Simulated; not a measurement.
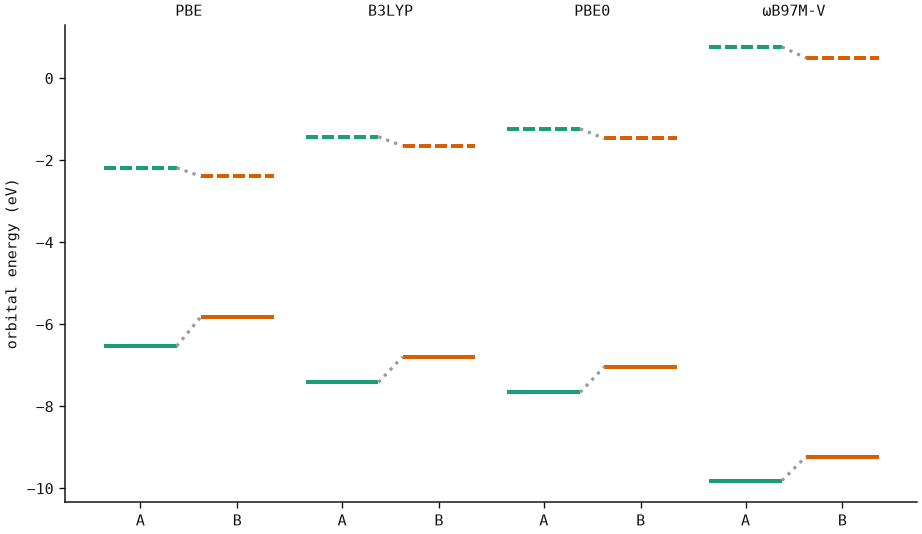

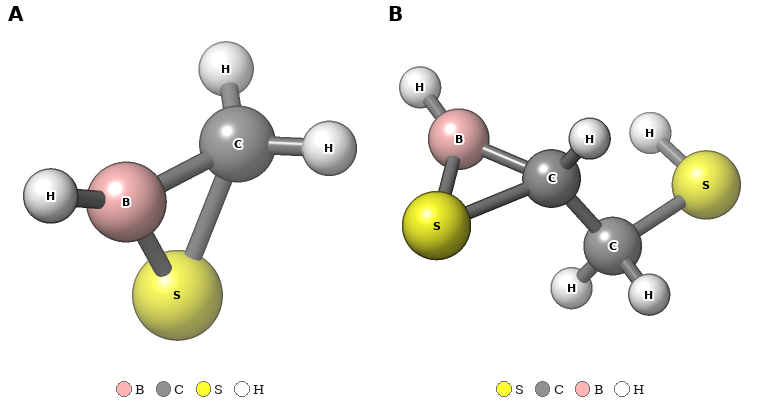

One change: A, CH₃BS (SMILES B1CS1), becomes B, C₂H₅BS₂ (SMILES SC[C@H]1BS1). H on C is replaced by CH₃S (bound through C). HOMO (solid) and LUMO (dashed) computed in def2-TZVPP at PBE0-D4/def2-TZVP geometries, both minima by their frequencies, gas phase. Empty levels above zero depend strongly on the basis.

Question: What does the change do to HOMO and LUMO?

Answer: PBE: the HOMO rises by 0.72 eV, the LUMO falls by 0.21 eV, and the separation goes from 4.35 to 3.42 eV. B3LYP: the HOMO rises by 0.62 eV, the LUMO falls by 0.23 eV, and the separation goes from 5.99 to 5.14 eV. PBE0: the HOMO rises by 0.63 eV, the LUMO falls by 0.23 eV, and the separation goes from 6.43 to 5.57 eV. ωB97M-V: the HOMO rises by 0.59 eV, the LUMO falls by 0.27 eV, and the separation goes from 10.57 to 9.72 eV.

Question: Do the functionals agree on the effect?

Answer: They agree on the direction for both levels; the HOMO shift lies between 0.59 and 0.72 eV and the LUMO shift between −0.27 and −0.21 eV, while the separations themselves differ by up to 6.3 eV between functionals.

Caveats: one conformer of each flexible molecule.
